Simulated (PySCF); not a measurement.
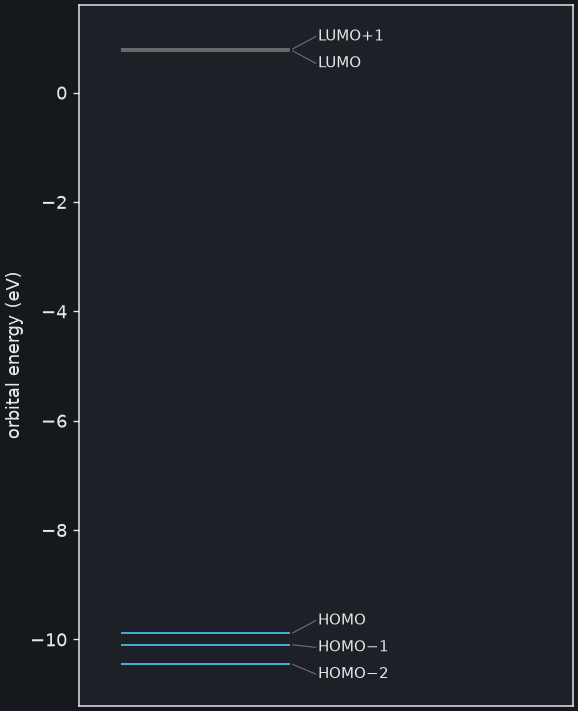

Kohn-Sham orbital energies near the frontier, CAM-B3LYP/def2-SVPD in PySCF, at a GFN2-xTB geometry (no frequency check), isolated molecule; empty levels in grey, levels within 0.03 eV side by side.

Which molecule has this level scheme?
A. C₄H₇ClSi, SMILES [SiH3]C[C@@H]1C=C1Cl
B. C₆H₇B₂F, SMILES F/C=C/C1=CBC=CB1
C. CH₆Cl₂GeSi, SMILES Cl[SiH2][CH2][GeH2][Cl], singlet

Option C. HOMO −9.88 eV, LUMO 0.76 eV, separation 10.65 eV.

Caveats: the tight-binding geometry is rougher than a DFT one and adds to the error; one conformer of a flexible molecule; empty levels above zero depend strongly on the basis.

Run times: 3 timed runs behind this (TDDFT CAM-B3LYP/def2-SVPD) took 35 s to 1.8 min of wall time each, on one thread of Arm Neoverse V2 or Intel Xeon at 2.7 GHz. Shared hosts.
